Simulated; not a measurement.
# BiSb4O: one candidate of a structure search, part 2 of 4

Where does this trial cell of BiSb4O go when cell and atoms are let free?

DFT PBE, scalar-relativistic, plane waves, PAW. Earlier steps stand in the parts before.

### 3 A loose first relaxation

Contents of input.yaml:

```yaml
crystal:
  lattice:
    - [4.81491085, 0.0, 0.0]
    - [-2.40745543, 4.16983511, 0.0]
    - [0.0, 0.0, 8.70651378]
  atoms:
    - { symbol: Sb, position: [0.33333333, 0.66666667, 0.70189954] }
    - { symbol: Sb, position: [0.66666667, 0.33333333, 0.70189954] }
    - { symbol: Sb, position: [0.66666667, 0.33333333, 0.29810046] }
    - { symbol: Sb, position: [0.33333333, 0.66666667, 0.29810046] }
    - { symbol: Bi, position: [0.0, 0.0, 0.5] }
    - { symbol: O, position: [0.0, 0.0, 0.0] }
basis:
  ecutwfc: 420
kpoints:
  mp_grid: { grid: [6, 6, 2] }
hamiltonian:
  xc: pbe
scf:
  occupations: { method: gaussian, width: 0.1 }
  lower_state_search: "off"
output:
  forces: true
  stress: true
  eigenvalues: true
relax:
  adjacent_minimum: "off"
  f_tol: 0.04
  max_steps: 70
  cell: { stress_tol: 0.4 }
```

The run is started by

```console
dft run input.yaml --threads 1 --pin off --max-ram 2560MiB --backend cpu --events-out ev --progress --plain --runs-dir out
```

The program printed:

```text
Warning: RAYON_NUM_THREADS=1 ignored (pool sized by the plan → 1); use --threads N
Engine: dft, x86_64-unknown-linux-gnu
Pseudopotentials: kind: paw
Pseudopotential: Sb, paw, valence charge 15, recommended cutoff 420 eV (normal), Sb.paw
Pseudopotential: Bi, paw, valence charge 15, recommended cutoff 420 eV (normal), Bi.paw
Pseudopotential: O, paw, valence charge 6, recommended cutoff 420 eV (normal), O.paw
Functional definition: PBE
  parameter kappa = 0.804
  parameter beta = 0.06672455060314922
  exchange = pbe_x(kappa = kappa, mu = beta*pi^2/3)
  correlation = pbe_c(beta = beta)
Crystal: 6 atoms, lattice volume = 174.804 Å³
Basis set: ecut = 420 eV, 3365 PW (Γ), exchange–correlation on 72×72×120 points (8 copies of the dense FFT grid, shifted against one another)
Bands: 49, of which v1, the nominal top of the filled ones, is band 41 counted from 1 (40 counted from 0)
Symmetry: 24 space group operations
Space group: P6/mmm (ITA 191), of the structure as read, at distance tolerance 5.6e-5 Å
k-points: 14 of 72
Non-local potential: Sb, projectors of the file, l = 0: 2, l = 1: 2, l = 2: 2, l = 3: 2
Non-local potential: Bi, projectors of the file, l = 0: 2, l = 1: 2, l = 2: 2, l = 3: 2
Non-local potential: O, projectors of the file, l = 0: 2, l = 1: 2, l = 2: 1
PAW form: soft (Blöchl's): semilocal exchange-correlation on the pseudo side does not see the compensation charge
PAW one-centre angular grid: Sb, 590 points (default); XC on 64 Gauss nodes
PAW one-centre angular grid: Bi, 590 points (default); XC on 64 Gauss nodes
PAW one-centre angular grid: O, 110 points (default); XC on 64 Gauss nodes
Initial density: superposition of atomic densities (neutral atoms: chi_scale 0, normalization atom), corrected by the library's trained network
Initial wavefunctions: pseudopotential atomic-orbital guess
Functional: x = pbe(κ = 0.804, μ = 0.2195149727645171), c = pbe(β = 0.06672455060314922)
SCF iter   1: F=—  HF=-38894.425609 eV  |F-HF|=—  |Δ(HF+E_count)|=         —  Δρ=3.81e-3  dr2=5.53e-2  ethr=1.77e-3  ⟨swp⟩=9.4  Hψ=2841  notcnv=0
preconditioner: auto → LDOS  [metal: Δε(μ)=0.040 eV  Ē_g=8.007 eV  σ=0.100 eV  W_gap=0.22  n_scr=36 (ndim 8)  ℏωp=15.6 eV  f_vac=0.097  D(μ)=7.12/eV (n_scr^D=66)  β→1.0]
SCF iter   2: F=—  HF=-38894.424731 eV  |F-HF|=—  |Δ(HF+E_count)|=   8.78e-4  Δρ=2.79e-3  dr2=2.14e-2  ethr=6.83e-5  ⟨swp⟩=2.0  Hψ=1445  notcnv=0  defer=32
SCF iter   3: F=—  HF=-38894.420273 eV  |F-HF|=—  |Δ(HF+E_count)|=   4.46e-3  Δρ=7.47e-4  dr2=2.56e-3  ethr=2.65e-5  ⟨swp⟩=2.1  Hψ=1198  notcnv=0  defer=32
SCF iter   4: F=—  HF=-38894.420263 eV  |F-HF|=—  |Δ(HF+E_count)|=   1.03e-5  Δρ=2.93e-4  dr2=1.39e-4  ethr=3.16e-6  ⟨swp⟩=3.0  Hψ=1266  notcnv=0  defer=32
SCF iter   5: F=—  HF=-38894.420222 eV  |F-HF|=—  |Δ(HF+E_count)|=   4.14e-5  Δρ=7.23e-5  dr2=5.02e-6  ethr=1.72e-7  ⟨swp⟩=2.0  Hψ=1173  notcnv=0  defer=32
SCF iter   6: F=—  HF=-38894.420146 eV  |F-HF|=—  |Δ(HF+E_count)|=   7.59e-5  Δρ=2.48e-5  dr2=1.30e-6  ethr=6.19e-9  ⟨swp⟩=2.0  Hψ=1219  notcnv=0  defer=32
SCF iter   7: F=—  HF=-38894.420146 eV  |F-HF|=—  |Δ(HF+E_count)|=   4.50e-7  Δρ=8.47e-6  dr2=1.50e-7  ethr=1.60e-9  ⟨swp⟩=2.4  Hψ=971  notcnv=0  defer=32
SCF iter   8: F=-38894.420146 eV  HF=-38894.420146 eV  |F-HF|=9.68e-10  |Δ(HF+E_count)|=   1.11e-8  Δρ=1.48e-6  dr2=5.34e-9  ethr=1.23e-10  ⟨swp⟩=9.4  Hψ=2651  notcnv=0
SCF 1 converged in 8 iterations: F = -38894.420146 eV  dr2 = 5.34e-9
relax step   1: F+E_penalty+E_count = -38894.42014633 eV  Δ(F+E_penalty+E_count) = +0.000e0 eV  max|allowed force component| = 7.515e-1 eV/Å  Δτ_max = 0.0000 Å  P = +7.584 GPa  Ω = 174.804 Å³  (8 SCF iters, dr2 threshold 1.00e-7 eV, accepted)
Crystal: 6 atoms, lattice volume = 188.328 Å³
Basis set: ecut = 420 eV, 3743 PW (Γ), exchange–correlation on 72×72×120 points (8 copies of the dense FFT grid, shifted against one another)
Initial density: handed on by an earlier stage of this run
Initial wavefunctions: those handed on with the density
SCF iter   1: F=—  HF=-38895.653030 eV  |F-HF|=—  |Δ(HF+E_count)|=         —  Δρ=2.63e-2  dr2=3.27e0  ethr=3.10e-3  ⟨swp⟩=9.8  Hψ=3228  notcnv=0
preconditioner: auto → LDOS  [insulator: Δε(μ)=0.239 eV  Ē_g=7.546 eV  σ=0.100 eV  W_gap=0.82  n_scr=36 (ndim 8)  ℏωp=15.1 eV  f_vac=0.073  D(μ)=1.98/eV (n_scr^D=2)  ε∞_Penn≈5.0  β→1.0]
SCF iter   2: F=—  HF=-38895.929575 eV  |F-HF|=—  |Δ(HF+E_count)|=   2.77e-1  Δρ=5.78e-2  dr2=1.46e1  ethr=3.10e-3  ⟨swp⟩=2.9  Hψ=970  notcnv=0  defer=39  recentre
SCF iter   3: F=—  HF=-38895.506320 eV  |F-HF|=—  |Δ(HF+E_count)|=   4.23e-1  Δρ=1.32e-2  dr2=7.63e-1  ethr=3.10e-3  ⟨swp⟩=2.0  Hψ=862  notcnv=0  defer=5
SCF iter   4: F=—  HF=-38895.473173 eV  |F-HF|=—  |Δ(HF+E_count)|=   3.31e-2  Δρ=2.32e-3  dr2=3.68e-2  ethr=9.42e-4  ⟨swp⟩=1.3  Hψ=754  notcnv=0  defer=26
SCF iter   5: F=—  HF=-38895.471222 eV  |F-HF|=—  |Δ(HF+E_count)|=   1.95e-3  Δρ=1.93e-3  dr2=1.63e-2  ethr=4.54e-5  ⟨swp⟩=1.9  Hψ=718  notcnv=0  defer=26
SCF iter   6: F=—  HF=-38895.470735 eV  |F-HF|=—  |Δ(HF+E_count)|=   4.87e-4  Δρ=6.36e-4  dr2=1.19e-3  ethr=2.01e-5  ⟨swp⟩=1.0  Hψ=651  notcnv=0  defer=26
SCF iter   7: F=—  HF=-38895.470685 eV  |F-HF|=—  |Δ(HF+E_count)|=   5.09e-5  Δρ=2.04e-4  dr2=1.07e-4  ethr=1.47e-6  ⟨swp⟩=1.6  Hψ=686  notcnv=0  defer=26
SCF iter   8: F=—  HF=-38895.470602 eV  |F-HF|=—  |Δ(HF+E_count)|=   8.20e-5  Δρ=7.32e-5  dr2=1.21e-5  ethr=1.32e-7  ⟨swp⟩=1.9  Hψ=763  notcnv=0  defer=26
SCF iter   9: F=—  HF=-38895.470601 eV  |F-HF|=—  |Δ(HF+E_count)|=   1.14e-6  Δρ=1.70e-5  dr2=2.75e-6  ethr=1.50e-8  ⟨swp⟩=2.0  Hψ=780  notcnv=0  defer=26
SCF iter  10: F=—  HF=-38895.470601 eV  |F-HF|=—  |Δ(HF+E_count)|=   9.55e-8  Δρ=1.82e-5  dr2=1.96e-6  ethr=3.39e-9  ⟨swp⟩=1.0  Hψ=651  notcnv=0  defer=26
SCF iter  11: F=-38895.470601 eV  HF=-38895.470601 eV  |F-HF|=3.43e-9  |Δ(HF+E_count)|=   7.51e-8  Δρ=1.17e-6  dr2=4.62e-9  ethr=7.41e-10  ⟨swp⟩=9.3  Hψ=2744  notcnv=0
SCF 2 converged in 11 iterations: F = -38895.470601 eV  dr2 = 4.62e-9
relax step   2: F+E_penalty+E_count = -38895.47060116 eV  Δ(F+E_penalty+E_count) = -1.050e0 eV  max|allowed force component| = 1.927e-1 eV/Å  Δτ_max = 0.0992 Å  P = -0.500 GPa  Ω = 188.328 Å³  energy of the carried Pulay correction = -8.066e-3 eV  (11 SCF iters, dr2 threshold 6.00e-7 eV, accepted)
Crystal: 6 atoms, lattice volume = 182.282 Å³
Basis set: ecut = 420 eV, 3561 PW (Γ), exchange–correlation on 72×72×120 points (8 copies of the dense FFT grid, shifted against one another)
iter 1 solved again at ethr=9.25e-5 eV; its pass at ethr=3.10e-3 eV (dr2=7.50e-2 eV) is discarded
SCF iter   1: F=—  HF=-38895.898735 eV  |F-HF|=—  |Δ(HF+E_count)|=         —  Δρ=4.68e-3  dr2=7.62e-2  ethr=9.25e-5  ⟨swp⟩=1.3  Hψ=3462  notcnv=0
preconditioner: auto → LDOS  [metal: Δε(μ)=0.080 eV  Ē_g=7.472 eV  σ=0.100 eV  W_gap=0.42  n_scr=36 (ndim 8)  ℏωp=15.3 eV  f_vac=0.041  D(μ)=3.61/eV (n_scr^D=22)  β→1.0]
SCF iter   2: F=—  HF=-38895.902033 eV  |F-HF|=—  |Δ(HF+E_count)|=   3.30e-3  Δρ=6.46e-3  dr2=1.58e-1  ethr=9.25e-5  ⟨swp⟩=2.0  Hψ=1019  notcnv=0
SCF iter   3: F=—  HF=-38895.894244 eV  |F-HF|=—  |Δ(HF+E_count)|=   7.79e-3  Δρ=3.69e-4  dr2=3.48e-4  ethr=9.25e-5  ⟨swp⟩=1.1  Hψ=712  notcnv=0
SCF iter   4: F=—  HF=-38895.894420 eV  |F-HF|=—  |Δ(HF+E_count)|=   1.75e-4  Δρ=4.00e-4  dr2=3.88e-4  ethr=4.30e-7  ⟨swp⟩=2.9  Hψ=1341  notcnv=0
SCF iter   5: F=—  HF=-38895.894367 eV  |F-HF|=—  |Δ(HF+E_count)|=   5.29e-5  Δρ=7.78e-5  dr2=1.87e-5  ethr=4.30e-7  ⟨swp⟩=2.7  Hψ=1205  notcnv=0
SCF iter   6: F=—  HF=-38895.894366 eV  |F-HF|=—  |Δ(HF+E_count)|=   3.78e-7  Δρ=2.15e-5  dr2=9.56e-7  ethr=2.31e-8  ⟨swp⟩=2.2  Hψ=1214  notcnv=0
SCF iter   7: F=-38895.894366 eV  HF=-38895.894366 eV  |F-HF|=1.60e-8  |Δ(HF+E_count)|=   3.18e-8  Δρ=3.07e-6  dr2=2.27e-8  ethr=7.41e-10  ⟨swp⟩=7.6  Hψ=2757  notcnv=0
SCF 3 converged in 7 iterations: F = -38895.894366 eV  dr2 = 2.27e-8
relax step   3: F+E_penalty+E_count = -38895.89436645 eV  Δ(F+E_penalty+E_count) = -4.238e-1 eV  max|allowed force component| = 1.796e-1 eV/Å  Δτ_max = 0.0594 Å  P = -1.485 GPa  Ω = 182.282 Å³  energy of the carried Pulay correction = -4.535e-3 eV  (7 SCF iters, dr2 threshold 6.00e-7 eV, accepted)
[... from here on, the SCF cycles and remarks between the steps are left out ...]
relax step   4: F+E_penalty+E_count = -38896.27354576 eV  Δ(F+E_penalty+E_count) = -3.792e-1 eV  max|allowed force component| = 2.171e-1 eV/Å  Δτ_max = 0.0519 Å  P = -1.485 GPa  Ω = 174.025 Å³  energy of the carried Pulay correction = +4.836e-4 eV  (7 SCF iters, dr2 threshold 6.00e-7 eV, accepted)
relax step   5: F+E_penalty+E_count = -38896.64459320 eV  Δ(F+E_penalty+E_count) = -3.710e-1 eV  max|allowed force component| = 2.807e-1 eV/Å  Δτ_max = 0.0545 Å  P = -1.061 GPa  Ω = 165.203 Å³  energy of the carried Pulay correction = +6.115e-3 eV  (6 SCF iters, dr2 threshold 6.00e-7 eV, accepted)
relax step   6: F+E_penalty+E_count = -38897.02973379 eV  Δ(F+E_penalty+E_count) = -3.851e-1 eV  max|allowed force component| = 4.615e-1 eV/Å  Δτ_max = 0.0626 Å  P = -0.674 GPa  Ω = 156.879 Å³  energy of the carried Pulay correction = +1.171e-2 eV  (7 SCF iters, dr2 threshold 6.00e-7 eV, accepted)
relax step   7: F+E_penalty+E_count = -38897.43401144 eV  Δ(F+E_penalty+E_count) = -4.043e-1 eV  max|allowed force component| = 6.815e-1 eV/Å  Δτ_max = 0.0738 Å  P = +0.195 GPa  Ω = 148.702 Å³  energy of the carried Pulay correction = +1.748e-2 eV  (7 SCF iters, dr2 threshold 6.00e-7 eV, accepted)
relax step   8: F+E_penalty+E_count = -38897.50360323 eV  Δ(F+E_penalty+E_count) = -6.959e-2 eV  max|allowed force component| = 5.386e-1 eV/Å  Δτ_max = 0.1974 Å  P = +3.631 GPa  Ω = 141.600 Å³  energy of the carried Pulay correction = +2.273e-2 eV  (7 SCF iters, dr2 threshold 6.00e-7 eV, accepted)
relax step   9: F+E_penalty+E_count = -38897.60351536 eV  Δ(F+E_penalty+E_count) = -9.991e-2 eV  max|allowed force component| = 2.848e-1 eV/Å  Δτ_max = 0.0698 Å  P = -0.245 GPa  Ω = 148.803 Å³  energy of the carried Pulay correction = +1.740e-2 eV  (7 SCF iters, dr2 threshold 6.00e-7 eV, accepted)
relax step  10: F+E_penalty+E_count = -38897.62967562 eV  Δ(F+E_penalty+E_count) = -2.616e-2 eV  max|allowed force component| = 4.111e-2 eV/Å  Δτ_max = 0.0464 Å  P = -0.068 GPa  Ω = 148.661 Å³  energy of the carried Pulay correction = +1.751e-2 eV  (6 SCF iters, dr2 threshold 6.00e-7 eV, accepted)
relax step  11: F+E_penalty+E_count = -38897.63093841 eV  Δ(F+E_penalty+E_count) = -1.263e-3 eV  max|allowed force component| = 2.814e-3 eV/Å  Δτ_max = 0.0045 Å  P = -0.019 GPa  Ω = 148.569 Å³  energy of the carried Pulay correction = +1.757e-2 eV  (6 SCF iters, dr2 threshold 6.00e-7 eV, accepted)
Basis set: ecut = 420 eV, 2895 PW (Γ), exchange–correlation on 72×72×90 points (8 copies of the dense FFT grid, shifted against one another)
Initial wavefunctions: pseudopotential atomic-orbital guess (no wavefunctions were taken with the density)
iter 1 solved again at ethr=5.23e-7 eV; its pass at ethr=3.10e-3 eV (dr2=4.24e-4 eV) is discarded
SCF iter   1: F=—  HF=-38897.643217 eV  |F-HF|=—  |Δ(HF+E_count)|=         —  Δρ=6.81e-4  dr2=1.13e-4  ethr=5.23e-7  ⟨swp⟩=3.0  Hψ=4416  notcnv=0
preconditioner: auto → Kerker (q_TF=auto, 2.466 Å⁻¹)  [metal: Δε(μ)=0.050 eV  Ē_g=8.060 eV  σ=0.100 eV  W_gap=0.28  n_scr=40 (ndim 8)  ℏωp=17.0 eV  f_vac=0.000  D(μ)=3.94/eV (n_scr^D=22)]
SCF iter   2: F=—  HF=-38897.644552 eV  |F-HF|=—  |Δ(HF+E_count)|=   1.34e-3  Δρ=3.35e-4  dr2=1.67e-5  ethr=1.39e-7  ⟨swp⟩=2.0  Hψ=901  notcnv=0
SCF iter   3: F=—  HF=-38897.645034 eV  |F-HF|=—  |Δ(HF+E_count)|=   4.82e-4  Δρ=3.83e-5  dr2=7.40e-7  ethr=2.06e-8  ⟨swp⟩=2.0  Hψ=906  notcnv=0
SCF iter   4: F=—  HF=-38897.645010 eV  |F-HF|=—  |Δ(HF+E_count)|=   2.45e-5  Δρ=3.36e-6  dr2=1.36e-8  ethr=9.14e-10  ⟨swp⟩=2.0  Hψ=902  notcnv=0
iter 5 did not close the SCF: its close was put off for the readings that it lacked (scf_convergence_deferred on its scf_iter line)
SCF iter   5: F=-38897.645010 eV  HF=-38897.645010 eV  |F-HF|=2.91e-11  |Δ(HF+E_count)|=   7.11e-9  Δρ=9.32e-7  dr2=1.64e-9  ethr=1.68e-11  ⟨swp⟩=2.1  Hψ=1260  notcnv=0
SCF iter   6: F=-38897.645010 eV  HF=-38897.645010 eV  |F-HF|=1.46e-10  |Δ(HF+E_count)|=  6.48e-10  Δρ=2.56e-7  dr2=2.79e-10  ethr=2.02e-12  ⟨swp⟩=3.1  Hψ=2329  notcnv=0
SCF 12 converged in 6 iterations: F = -38897.645010 eV  dr2 = 2.79e-10
relax step  12: F+E_penalty+E_count = -38897.64501000 eV  Δ(F+E_penalty+E_count) = -1.407e-2 eV  max|allowed force component| = 2.489e-3 eV/Å  Δτ_max = 0.0000 Å  P = +0.109 GPa  Ω = 148.569 Å³  stress off target by 2.27e-1 GPa  SCF on the basis re-selected at this cell (its energy is not comparable with the rows above)  (6 SCF iters)
basis re-selected at this cell: Δ(F+E_penalty+E_count) = -1.407e-2 eV, ΔP = +0.128 GPa vs the last step (what re-selecting the basis moved, of the pressure what is left beyond the Pulay correction that the steps carried, after the strain that the cell walked since its last selection, with what the two solves' SCF thresholds leave and, on support functions, any second-order correction that the steps lacked; it is no measure of the basis error at this ecutwfc). The dense FFT grid was sized anew with the basis: this SCF ran on 36×36×45 points, the steps before it on 36×36×60, so part of this shift can come from that change (see relax.cell in the input reference). This SCF's stress stands 2.27e-1 GPa from its target on what of the cell is left free (relax.cell.stress_tol is 4.00e-1 GPa) and its largest allowed force component is 2.49e-3 eV/Å (relax.f_tol is 4.00e-2 eV/Å): within both
SCF converged after 6 iterations
Free energy (F): -38897.645010 eV
Harris-Foulkes:  -38897.645010 eV  (|F-HF|=1.46e-10)
Internal energy: -38897.625273 eV  (E = F + TS)
E sigma→0 (E₀):  -38897.635141 eV
Entropy (-TS):   -0.019737 eV (-3.290 meV/atom)
Fermi energy:    10.950007 eV
--- Per-component energies (eV) ---
  E_band       = -694.004604
  E_kinetic    = 1297.331707
  E_local      = -7552.673693  (includes V_loc(G=0)·N_el)
  E_nonlocal   = 2056.716235
  E_hartree    = 3210.494721
  E_xc         = -777.624994
  E_vxc        = -621.601475  (∫ρ·V_xc dr)
  E_paw        = -29119.449460  (= ΣΔE_a)
  E_vpaw       = -2294.768583  (= ΣTr[D̂ρ^β])
  E_aug_tail   = 0.001828  (compensation charges beyond the density's cutoff)
  E_ewald      = -8012.421617
  E_smearing   = -0.019737  (= −TS)
  E_closure    = 0.000000  (closes the sum)
  Σ components = -38897.645010   (vs F -38897.645010, Δ=0.00e0)
--- Forces (eV/Å), atoms counted from 1 ---
  atom   1  Sb     0.00000000     0.00000000     0.00248928
  atom   2  Sb    -0.00000000    -0.00000000     0.00248928
  atom   3  Sb    -0.00000000    -0.00000000    -0.00248928
  atom   4  Sb     0.00000000     0.00000000    -0.00248928
  atom   5  Bi    -0.00000000    -0.00000000     0.00000000
  atom   6  O      0.00000000     0.00000000     0.00000000
  max |Σ_I F_I| component: 3.70e-17 eV/Å
--- Stress (GPa, compression-positive) ---
        0.226898       0.000000      -0.000000
       -0.000000       0.226898      -0.000000
       -0.000000      -0.000000      -0.125828
  P = ⅓ Tr σ = 0.1093 GPa (1.093 kbar)
--- Band table (eV; the first three rows and the last of 14) ---
  k-point 0: bands = ["-18.5102", "-18.4401", "-18.4401", "-18.4332", "-18.4332", "-18.4277", "-18.4277", "-18.4227", "-18.3786", "-18.3786", "-18.3742", "-18.3742", "-18.3627", "-18.3627", "-18.3596", "-18.3596", "-18.3511", "-18.3300", "-18.3300", "-18.2549", "-12.3378", "-12.3378", "-12.3322", "-12.2838", "-12.2838", "-4.8767", "-1.9851", "0.7532", "1.0622", "3.1588", "5.8100", "6.5172", "7.0552", "7.0552", "7.9091", "7.9091", "8.8636", "8.8636", "8.9290", "9.0753", "9.9560", "9.9560", "11.8296", "12.3891", "12.3891", "14.7145", "14.8078", "14.8078", "14.9612"]
  k-point 1: bands = ["-18.4808", "-18.4388", "-18.4388", "-18.4341", "-18.4341", "-18.4180", "-18.4180", "-18.3919", "-18.3845", "-18.3845", "-18.3807", "-18.3709", "-18.3709", "-18.3618", "-18.3618", "-18.3609", "-18.3609", "-18.3372", "-18.3372", "-18.2863", "-12.3378", "-12.3378", "-12.3316", "-12.2838", "-12.2838", "-4.8487", "-1.7087", "-0.6493", "2.1990", "3.6804", "4.4926", "7.6296", "7.6296", "7.8248", "7.9653", "7.9653", "8.5073", "8.5073", "8.8476", "8.8796", "8.8796", "10.7580", "11.9314", "12.0513", "12.7671", "12.7671", "13.5320", "15.8303", "15.8303"]
  k-point 2: bands = ["-18.5086", "-18.4576", "-18.4504", "-18.4441", "-18.4393", "-18.4294", "-18.4268", "-18.4114", "-18.3810", "-18.3772", "-18.3755", "-18.3751", "-18.3720", "-18.3565", "-18.3515", "-18.3486", "-18.3338", "-18.3288", "-18.3250", "-18.2571", "-12.3384", "-12.3380", "-12.3319", "-12.2841", "-12.2832", "-4.8570", "-1.8182", "0.9364", "0.9511", "2.5785", "5.0812", "6.1043", "6.3719", "7.2580", "8.5106", "8.6329", "8.6911", "8.9025", "9.2835", "9.6794", "9.9059", "10.3915", "11.6755", "12.9697", "13.3577", "13.8823", "14.2862", "14.9448", "15.7151"]
  k-point 13: bands = ["-18.4897", "-18.4854", "-18.4699", "-18.4699", "-18.4249", "-18.4249", "-18.4244", "-18.3953", "-18.3953", "-18.3896", "-18.3656", "-18.3656", "-18.3646", "-18.3615", "-18.3615", "-18.3343", "-18.3088", "-18.3057", "-18.3049", "-18.3049", "-12.3397", "-12.3397", "-12.3301", "-12.2831", "-12.2831", "-4.7819", "-0.2359", "0.7471", "0.7471", "1.2243", "1.2243", "6.1601", "7.8823", "9.2132", "9.2132", "9.3171", "9.3171", "9.6555", "9.6555", "9.8169", "10.7048", "10.7048", "11.3702", "12.0418", "12.0418", "15.1743", "15.1743", "15.6567", "15.9318"]
--- Relaxed structure (11 steps of the walk, 11 accepted, 1 SCFs on fresh bases) ---
  F+E_penalty+E_count = -38897.64501000 eV   max|allowed force component| = 2.489e-3 eV/Å   (the final SCF, on the basis selected at the relaxed cell)
  cell:  # Å, volume = 148.5689 Å³
    - [5.19537516187612, 3.1148566678685326e-9, 0.0]
    - [-2.597687583635605, 4.499326870817981, 0.0]
    - [0.0, 0.0, 6.355699452131737]
  atoms:
    - { symbol: Sb, position: [0.3333333333333333, 0.6666666666666665, 0.7684965889329652] }
    - { symbol: Sb, position: [0.6666666666666665, 0.33333333333333326, 0.7684965889329652] }
    - { symbol: Sb, position: [0.6666666666666665, 0.33333333333333326, 0.2315034110670346] }
    - { symbol: Sb, position: [0.3333333333333333, 0.6666666666666665, 0.2315034110670346] }
    - { symbol: Bi, position: [-3.0089575058126233e-34, 6.22244179855528e-35, 0.49999999999999994] }
    - { symbol: O, position: [-4.596201086563741e-34, -4.939464059776475e-35, 0.0] }
```

It took 89 s on 1 thread of Intel Xeon Platinum 8259CL at 2.50GHz (Skylake/Cascade Lake), shared host; peak memory 0.57 GiB.

Step by step:

| step | energy from step 1 (eV/cell) | largest force component (eV/Å) | pressure (GPa) | volume (Å³) |
| --- | --- | --- | --- | --- |
| 1 | 0.0000 | 0.7515 | 7.58 | 174.80 |
| 2 | -1.0505 | 0.1927 | -0.50 | 188.33 |
| 3 | -1.4742 | 0.1796 | -1.49 | 182.28 |
| 4 | -1.8534 | 0.2171 | -1.49 | 174.03 |
| 5 | -2.2244 | 0.2807 | -1.06 | 165.20 |
| 6 | -2.6096 | 0.4615 | -0.67 | 156.88 |
| 7 | -3.0139 | 0.6815 | 0.19 | 148.70 |
| 8 | -3.0835 | 0.5386 | 3.63 | 141.60 |
| 9 | -3.1834 | 0.2848 | -0.24 | 148.80 |
| 10 | -3.2095 | 0.0411 | -0.07 | 148.66 |
| 11 | -3.2108 | 0.0028 | -0.02 | 148.57 |
| 12 | -3.2249 | 0.0025 | 0.11 | 148.57 |

Step 1 is the start. Step 12 repeats the geometry before it on a plane-wave basis chosen anew for that cell, so its energy need not be comparable with the rows above.

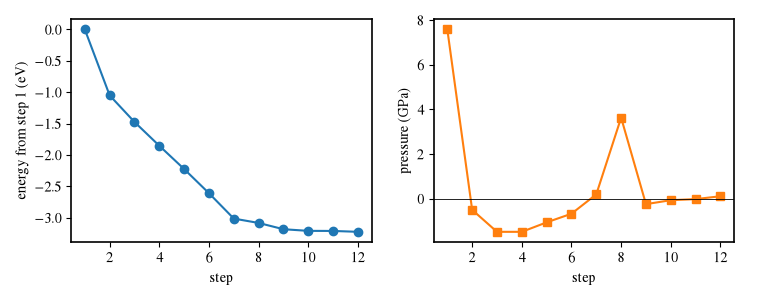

Energy and pressure along the relaxation.

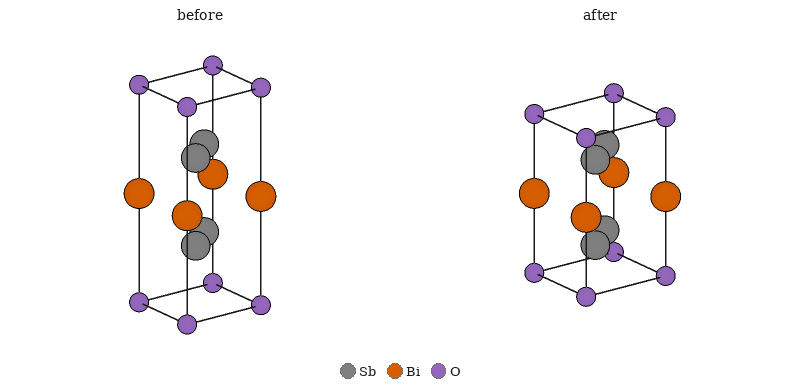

The structure before (left) and after (right) the relaxation, drawn at the same scale.

|  | before | after | change |
| --- | --- | --- | --- |
| a (Å) | 4.815 | 5.195 | +7.9 % |
| b (Å) | 4.815 | 5.195 | +7.9 % |
| c (Å) | 8.707 | 6.356 | -27.0 % |
| volume (Å³/atom) | 29.13 | 24.76 | -15.0 % |
| shortest distance (Å) | 2.780 | 2.943 | +5.9 % |
| space group (0.01 Å) | P6/mmm | P6/mmm | same |

Forces and stress were held to the start's 24 operations: a distortion of lower symmetry was not tested.

(Continued in part 3 of 4.)
